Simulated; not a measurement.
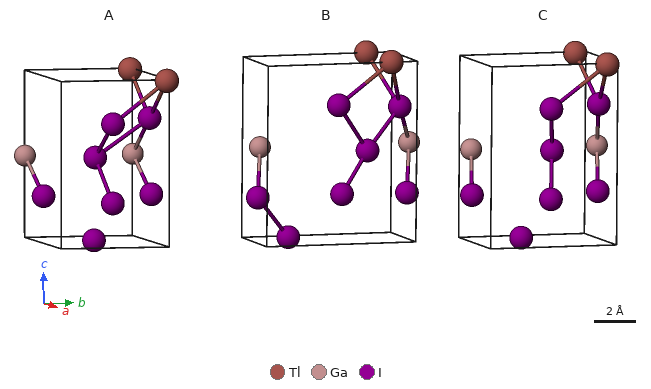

3 geometries from one relaxation of crystalline TlGaI6 (built on the AlSiNi6-123 type type), in shuffled order. Style: ball-and-stick. Shown: the cell of the calculation, slightly off an axis.

Case: shaken.

Theory: DFT, PBEsol, plane waves, PAW. Settings: plane-wave cutoff 420 eV; k-point mesh 4 × 4 × 2; occupations fermi dirac; smearing width 0.05 eV; no spin polarisation; cell and atoms relaxed; force threshold 0.01 eV/Å; at most 120 steps.

**Put them in the order of the run, from the start to the converged end.**

A, C, B. They are steps 0, 12, 45, at +1.810 eV per cell of the calculation, +0.527 eV per cell of the calculation relative to the last. The largest move relative to the cell is that of an I atom, 2.04 Å along [1 1 0]. Largest moves by element: I 2.04 Å, Tl 1.14 Å, Ga 0.90 Å. Cell: a 5.505 → 4.501 Å (−18.2 %), b 5.632 → 7.862 Å (+39.6 %), c 8.248 → 8.903 Å (+7.9 %), α 91.2° → 90.0°, β 90.1° → 90.0°, γ 91.1° → 95.7°. Volume +22.6 %. Near-neighbour distances that change, for instance: I–I 3.375 → 6.154 Å, I–I 3.243 → 5.872 Å, I–Tl 3.592 → 5.813 Å, I–Tl 3.580 → 5.372 Å. Among the angles between lasting bonds that change: I–I–I 110.9° → 173.9°, I–I–I 73.3° → 95.2°, Tl–I–I 105.8° → 88.0°. The space group stays P1 (No. 1). The energy falls by 1.810 eV per cell of the calculation in 42 accepted moves (45 points after the start). The largest force component goes from 0.43 to 0.0023 eV/Å. Pressure: 1.33 GPa at the start and 0.00 GPa at the end. At 3 points the geometry stayed and the basis and grid were re-selected for the new cell (energy shift of 0.115 eV per cell of the calculation at most each time). The run took 15 min on 4 threads of Intel(R) Xeon(R) Processor @ 2.50GHz (Skylake/Cascade Lake), on a shared host, peak memory 1.1 GiB.
